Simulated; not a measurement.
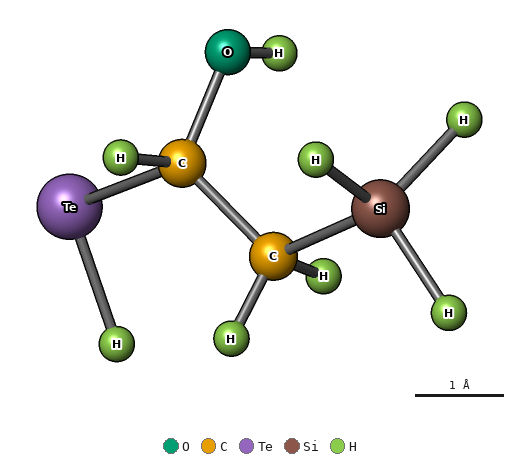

Fig. 1: The input geometry (ball-and-stick view, seen at a tilt).

**Nudged elastic band, with input and output: C₂H₈OSiTe**

- system: C₂H₈OSiTe, SMILES OC([TeH])C[SiH3]
- method: RKS PBE0-D4/def2-SVP

It belongs to a series of runs on one base structure; here: band between the two ends.

Input file:
```yaml
crystal:
  periodic: [false, false, false]
  atoms:
    - { symbol: O, position_ang: [0.010506, 0.298303, 1.820556] }
    - { symbol: C, position_ang: [0.762249, -0.183055, 0.759488] }
    - { symbol: Te, position_ang: [1.688723, -2.125314, 1.343058] }
    - { symbol: C, position_ang: [-0.008373, -0.286204, -0.540684] }
    - { symbol: Si, position_ang: [-0.974502, 1.311629, -0.90425] }
    - { symbol: H, position_ang: [-0.725399, -0.309311, 1.972527] }
    - { symbol: H, position_ang: [1.613623, 0.502746, 0.650199] }
    - { symbol: H, position_ang: [1.406694, -2.840143, -0.134496] }
    - { symbol: H, position_ang: [-0.726949, -1.124512, -0.513465] }
    - { symbol: H, position_ang: [0.677942, -0.489925, -1.378278] }
    - { symbol: H, position_ang: [-1.42923, 1.283018, -2.32868] }
    - { symbol: H, position_ang: [-0.094625, 2.500515, -0.698618] }
    - { symbol: H, position_ang: [-2.180358, 1.427553, -0.032356] }
basis:
  gaussian: { orbitals: def2-SVP }
hamiltonian:
  xc: pbe0
  dispersion: d4
neb:
  order_check: false
  images: 5
  f_tol: 0.05
  max_iterations: 52
  initial_path: idpp
  final_atoms:
    - { symbol: O, position_ang: [-0.34443965, 0.02179617, 1.64551694] }
    - { symbol: C, position_ang: [0.47491975, -0.44024298, 0.62695614] }
    - { symbol: Te, position_ang: [1.14958167, -2.51717932, 1.10566248] }
    - { symbol: C, position_ang: [-0.28149122, -0.34871426, -0.67514635] }
    - { symbol: Si, position_ang: [-0.99494965, 1.39397903, -0.94363545] }
    - { symbol: H, position_ang: [0.16251101, 0.05342342, 2.46547433] }
    - { symbol: H, position_ang: [1.42548946, 0.1188674, 0.5631411] }
    - { symbol: H, position_ang: [2.69447756, -2.24313809, 0.54545943] }
    - { symbol: H, position_ang: [-1.11563433, -1.06962105, -0.69148858] }
    - { symbol: H, position_ang: [0.38029533, -0.60887946, -1.51491501] }
    - { symbol: H, position_ang: [-1.33728233, 1.55989662, -2.39114925] }
    - { symbol: H, position_ang: [0.03463271, 2.41814426, -0.58247102] }
    - { symbol: H, position_ang: [-2.22780931, 1.62696826, -0.13840376] }
```

Machine: 2 threads of Intel Xeon (Sapphire Rapids), 16 GiB of memory available, shared host.

Launched with:
```bash
dft run input.yaml --threads 2 --pin off --max-ram 3072MiB --backend cpu --events-out ev --progress --plain --runs-dir out
```

What the program printed:
```
Engine: dft, x86_64-unknown-linux-gnu
Functional definition: PBE0
  parameter a = 0.25
  parameter kappa = 0.804
  parameter beta = 0.06672455060314922
  exchange = (1 - a)*pbe_x(kappa = kappa, mu = beta*pi^2/3) + a*exact_x
  correlation = pbe_c(beta = beta)
1472 factors; integrals over basis functions are off by at most 3.0e-4 eV
mean field evaluation 1: about -19402.7055 eV, gradient 4.9e1 eV
mean field evaluation 2: about -19397.0258 eV, gradient 6.9e1 eV
mean field evaluation 4: about -19408.0406 eV, gradient 3.3e0 eV
mean field evaluation 8: about -19408.0990 eV, gradient 1.1e-1 eV
mean field evaluation 16: about -19408.0991 eV, gradient 4.9e-5 eV
mean field -19408.09908744 eV, -713.2344861812 hartree, gradient 4.9e-5 eV, S^2 0.000000; 0 other end points of the search recorded, 0 dependent functions left out
the calculation of the forces begins
reference -19408.09911705 eV, -713.2344872696 hartree; 33, 33 occupied and 93, 93 virtual orbitals, 1472 factors
1472 factors; integrals over basis functions are off by at most 2.8e-4 eV
mean field evaluation 32: about -19408.0920 eV, gradient 3.6e-5 eV
mean field -19408.09199329 eV, -713.2342254761 hartree, gradient 3.7e-5 eV, S^2 0.000000; 0 other end points of the search recorded, 0 dependent functions left out
[... from here on the field's lines of each further geometry are left out, up to the last ...]
NEB iter   1: max|band force component| = 7.326e-1 eV/Å  barrier→ = 0.2992 eV  barrier← = 0.2885 eV  Δτ_max = 0.1002 Å  (194 SCF iters)
NEB iter   2: max|band force component| = 3.144e-1 eV/Å  barrier→ = 0.2632 eV  barrier← = 0.2525 eV  CI = image 3  Δτ_max = 0.1241 Å  (155 SCF iters)
NEB iter   3: max|band force component| = 3.093e-1 eV/Å  barrier→ = 0.2535 eV  barrier← = 0.2428 eV  CI = image 3  Δτ_max = 0.0921 Å  (155 SCF iters)
NEB iter   4: max|band force component| = 1.630e-1 eV/Å  barrier→ = 0.2526 eV  barrier← = 0.2419 eV  CI = image 3  Δτ_max = 0.0313 Å  (150 SCF iters)
NEB iter   5: max|band force component| = 8.250e-2 eV/Å  barrier→ = 0.2518 eV  barrier← = 0.2411 eV  CI = image 3  Δτ_max = 0.0148 Å  (146 SCF iters)
NEB iter   6: max|band force component| = 6.353e-2 eV/Å  barrier→ = 0.2515 eV  barrier← = 0.2408 eV  CI = image 3  Δτ_max = 0.0145 Å  (140 SCF iters)
the calculation of the forces begins
reference -19408.08393112 eV, -713.2339291968 hartree; 33, 33 occupied and 93, 93 virtual orbitals, 1472 factors
1472 factors; integrals over basis functions are off by at most 2.7e-4 eV
mean field -19407.85021555 eV, -713.2253403080 hartree, gradient 9.6e-6 eV, S^2 0.000000; 1 other end points of the search recorded, 0 dependent functions left out
the calculation of the forces begins
reference -19407.85024533 eV, -713.2253414026 hartree; 33, 33 occupied and 93, 93 virtual orbitals, 1472 factors
NEB iter   7: max|band force component| = 2.997e-2 eV/Å  barrier→ = 0.2512 eV  barrier← = 0.2405 eV  CI = image 3  Δτ_max = 0.0000 Å  (285 SCF iters)
```

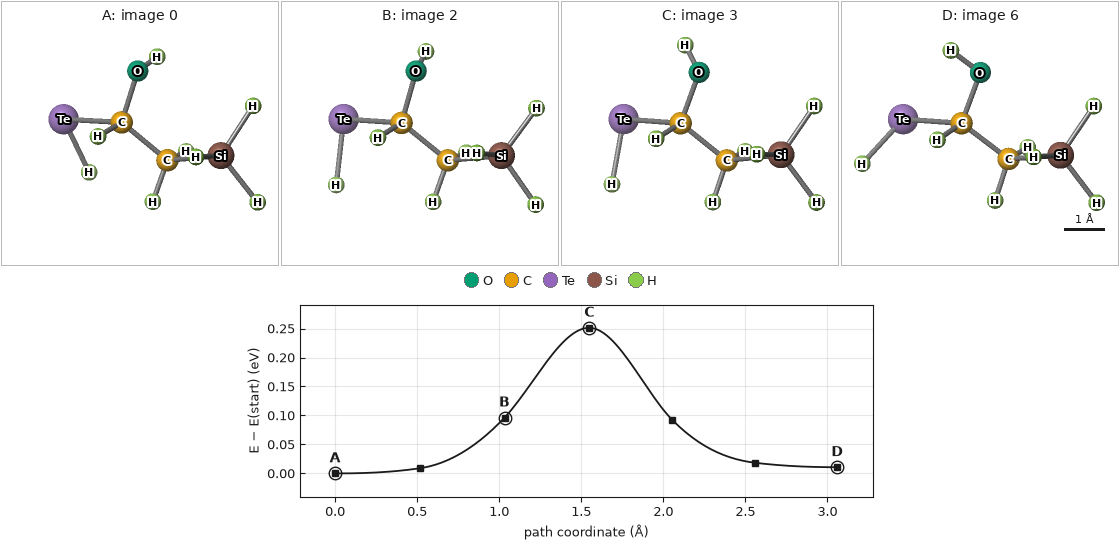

Fig. 2: Images of the last band (counted from 0; ball-and-stick, seen at a tilt) above the energy along the path; the line is a cubic interpolation that uses the forces. The highest image is number 3, 0.251 eV above the start and 0.241 eV above the end (the climbing image); the end lies 0.011 eV above the start. The path is 3.06 Å long. The band converged in 7 iterations.

```
Total energy: -19408.13543143 eV, -713.2358217982 hartree
Atom 0 at    -0.034161     0.327011     1.726793 Å, force    -0.009167     0.002636    -0.002435 eV/Å
Atom 1 at     0.656085    -0.289089     0.677579 Å, force    -0.002330    -0.006830     0.007711 eV/Å
Atom 2 at     1.351631    -2.310218     1.285531 Å, force     0.009383    -0.001746     0.001060 eV/Å
Atom 3 at    -0.196675    -0.322092    -0.570041 Å, force     0.006711     0.004529    -0.002313 eV/Å
Atom 4 at    -1.026394     1.355744    -0.911538 Å, force    -0.003007     0.003740    -0.002486 eV/Å
Atom 5 at    -0.113404    -0.234925     2.500685 Å, force     0.000394    -0.002207     0.004608 eV/Å
Atom 6 at     1.593496     0.260381     0.488392 Å, force    -0.000736     0.000551    -0.005004 eV/Å
Atom 7 at     2.118384    -2.560219    -0.167967 Å, force    -0.004148    -0.000693    -0.000199 eV/Å
Atom 8 at    -0.996505    -1.076251    -0.479991 Å, force     0.002859    -0.001504     0.003336 eV/Å
Atom 9 at     0.414467    -0.601253    -1.443546 Å, force    -0.003736     0.001369    -0.001733 eV/Å
Atom 10 at    -1.505926     1.360438    -2.329385 Å, force    -0.001241     0.001486    -0.000754 eV/Å
Atom 11 at    -0.041869     2.467747    -0.741166 Å, force     0.003040    -0.001171    -0.001014 eV/Å
Atom 12 at    -2.198828     1.588025    -0.020344 Å, force     0.001980    -0.000158    -0.000778 eV/Å
Dipole moment:     0.061736    -0.175130    -0.008045 e Å
this run last wrote the band of iteration 7 to [file]
```

The last band as extended XYZ (Å, eV, eV/Å):
```
13
Properties=species:S:1:pos:R:3:forces:R:3 image=0 energy=-19408.38665
O     0.0105    0.2983    1.8206    0.0011  -0.0010  -0.0037
C     0.7622   -0.1831    0.7595    0.0020  -0.0016   0.0052
Te    1.6887   -2.1253    1.3431   -0.0006  -0.0051  -0.0072
C    -0.0084   -0.2862   -0.5407   -0.0025   0.0020  -0.0080
Si   -0.9745    1.3116   -0.9042    0.0010  -0.0052  -0.0005
H    -0.7254   -0.3093    1.9725   -0.0002   0.0009   0.0021
H     1.6136    0.5027    0.6502   -0.0004   0.0012   0.0007
H     1.4067   -2.8401   -0.1345    0.0008   0.0045   0.0082
H    -0.7269   -1.1245   -0.5135   -0.0001   0.0005   0.0003
H     0.6779   -0.4899   -1.3783    0.0001  -0.0002   0.0012
H    -1.4292    1.2830   -2.3287    0.0001  -0.0002  -0.0013
H    -0.0946    2.5005   -0.6986    0.0018   0.0037   0.0006
H    -2.1804    1.4276   -0.0324   -0.0031   0.0003   0.0023
13
Properties=species:S:1:pos:R:3:forces:R:3 image=1 energy=-19408.37777
O     0.0648    0.3054    1.8238   -0.0137  -0.0095   0.0024
C     0.7424   -0.2175    0.7316    0.0121   0.0101   0.0088
Te    1.6134   -2.1735    1.3504    0.0186   0.0067  -0.0050
C    -0.1017   -0.3183   -0.5209    0.0089   0.0077   0.0012
Si   -0.9885    1.3251   -0.8916   -0.0017  -0.0085   0.0038
H    -0.7046   -0.2516    2.0009   -0.0180   0.0059  -0.0130
H     1.6095    0.4357    0.5656    0.0050   0.0034  -0.0012
H     1.7997   -2.7301   -0.2082   -0.0272  -0.0109  -0.0039
H    -0.8597   -1.1161   -0.4270    0.0075   0.0000   0.0031
H     0.5260   -0.5873   -1.3856    0.0059   0.0030  -0.0003
H    -1.4639    1.3100   -2.3094   -0.0050  -0.0056   0.0023
H    -0.0429    2.4668   -0.7100    0.0010   0.0005  -0.0032
H    -2.1741    1.5168   -0.0044    0.0066  -0.0027   0.0050
13
Properties=species:S:1:pos:R:3:forces:R:3 image=2 energy=-19408.29033
O     0.1159    0.3423    1.8085    0.1095  -0.0036   0.0477
C     0.7028   -0.2608    0.7001    0.0405   0.0297   0.0250
Te    1.4680   -2.2528    1.3258    0.0967   0.0350   0.0111
C    -0.1788   -0.3250   -0.5319    0.0156   0.0084   0.0307
Si   -1.0153    1.3441   -0.9035    0.0022  -0.0109   0.0156
H    -0.4908   -0.2680    2.2412   -0.2292  -0.0094  -0.1648
H     1.6085    0.3218    0.4848    0.0209   0.0280  -0.0338
H     2.0687   -2.6082   -0.1840   -0.0577  -0.0471  -0.0338
H    -0.9642   -1.0947   -0.4404    0.0073  -0.0076   0.0467
H     0.4314   -0.6082   -1.4060   -0.0161  -0.0096   0.0180
H    -1.4784    1.3405   -2.3269   -0.0043  -0.0118   0.0164
H    -0.0441    2.4648   -0.7238    0.0061  -0.0031   0.0042
H    -2.2034    1.5695   -0.0289    0.0084   0.0020   0.0169
13
Properties=species:S:1:pos:R:3:forces:R:3 image=3 energy=-19408.13540
O    -0.0342    0.3270    1.7268   -0.0092   0.0026  -0.0024
C     0.6561   -0.2891    0.6776   -0.0023  -0.0068   0.0077
Te    1.3516   -2.3102    1.2855    0.0094  -0.0017   0.0011
C    -0.1967   -0.3221   -0.5700    0.0067   0.0045  -0.0023
Si   -1.0264    1.3557   -0.9115   -0.0030   0.0037  -0.0025
H    -0.1134   -0.2349    2.5007    0.0004  -0.0022   0.0046
H     1.5935    0.2604    0.4884   -0.0007   0.0006  -0.0050
H     2.1184   -2.5602   -0.1680   -0.0041  -0.0007  -0.0002
H    -0.9965   -1.0763   -0.4800    0.0029  -0.0015   0.0033
H     0.4145   -0.6013   -1.4435   -0.0037   0.0014  -0.0017
H    -1.5059    1.3604   -2.3294   -0.0012   0.0015  -0.0008
H    -0.0419    2.4677   -0.7412    0.0030  -0.0012  -0.0010
H    -2.1988    1.5880   -0.0203    0.0020  -0.0002  -0.0008
13
Properties=species:S:1:pos:R:3:forces:R:3 image=4 energy=-19408.29372
O    -0.1862    0.1585    1.7036   -0.1019  -0.1349  -0.0191
C     0.6043   -0.3348    0.6726   -0.0639  -0.0382   0.0058
Te    1.2815   -2.3894    1.2216   -0.0491  -0.0554  -0.0375
C    -0.2195   -0.3201   -0.5882   -0.0089  -0.0027  -0.0168
Si   -1.0331    1.3688   -0.9051   -0.0025   0.0110  -0.0100
H     0.2297    0.0047    2.5570    0.2010   0.1762   0.0475
H     1.5441    0.2334    0.5411   -0.0487  -0.0040   0.0625
H     2.1786   -2.5579   -0.1693    0.0629   0.0179   0.0231
H    -1.0265   -1.0672   -0.5113   -0.0058  -0.0006  -0.0386
H     0.3976   -0.5948   -1.4572    0.0093   0.0131  -0.0064
H    -1.5334    1.3862   -2.3150    0.0011   0.0139  -0.0075
H    -0.0305    2.4669   -0.7424    0.0058  -0.0007   0.0020
H    -2.1862    1.6110    0.0077    0.0007   0.0045  -0.0052
13
Properties=species:S:1:pos:R:3:forces:R:3 image=5 energy=-19408.36819
O    -0.1647    0.0946    1.7110   -0.0005  -0.0024  -0.0003
C     0.5590   -0.4004    0.6359   -0.0175  -0.0144   0.0025
Te    1.2120   -2.4790    1.1347    0.0010  -0.0057  -0.0067
C    -0.3002   -0.3415   -0.6014    0.0006  -0.0063  -0.0042
Si   -1.0545    1.3816   -0.8761    0.0008   0.0056  -0.0001
H     0.4223    0.1879    2.4703    0.0111   0.0122  -0.0037
H     1.5065    0.1447    0.4805   -0.0054  -0.0037  -0.0049
H     2.4320   -2.4749    0.0003    0.0183   0.0093   0.0149
H    -1.1270   -1.0673   -0.5321   -0.0045  -0.0013   0.0010
H     0.2955   -0.6226   -1.4835   -0.0096  -0.0006  -0.0036
H    -1.5674    1.4555   -2.2799    0.0022   0.0085   0.0002
H    -0.0063    2.4348   -0.6996    0.0047  -0.0040   0.0057
H    -2.1868    1.6519    0.0550   -0.0012   0.0029  -0.0007
13
Properties=species:S:1:pos:R:3:forces:R:3 image=6 energy=-19408.37595
O    -0.1308    0.1171    1.6722    0.0071  -0.0024   0.0009
C     0.5601   -0.3956    0.5850    0.0035   0.0068   0.0070
Te    1.3321   -2.4313    1.0930    0.0079  -0.0003  -0.0062
C    -0.3590   -0.3925   -0.6114   -0.0007  -0.0022  -0.0005
Si   -1.1359    1.3218   -0.8868   -0.0014   0.0030  -0.0014
H     0.4766    0.2047    2.4164   -0.0051  -0.0015  -0.0046
H     1.4832    0.1703    0.3661   -0.0053  -0.0019  -0.0004
H     2.7865   -2.1726    0.3225   -0.0076  -0.0004   0.0051
H    -1.1737   -1.1233   -0.4775   -0.0001   0.0014  -0.0008
H     0.1945   -0.6949   -1.5131    0.0000  -0.0008   0.0006
H    -1.6645    1.3954   -2.2850    0.0002  -0.0009   0.0026
H    -0.0892    2.3785   -0.7225   -0.0010  -0.0016  -0.0014
H    -2.2595    1.5879    0.0562    0.0023   0.0007  -0.0010
```

Key numbers:

- outcome: converged
- highest image above the start: 0.251 eV
- highest image above the end: 0.240 eV
- wall time: 2.7 min (CPU time 5.2 min)
- peak memory: 0.36 GiB

Remarks:

Whether the highest image is a saddle point, and of what order, was not checked.
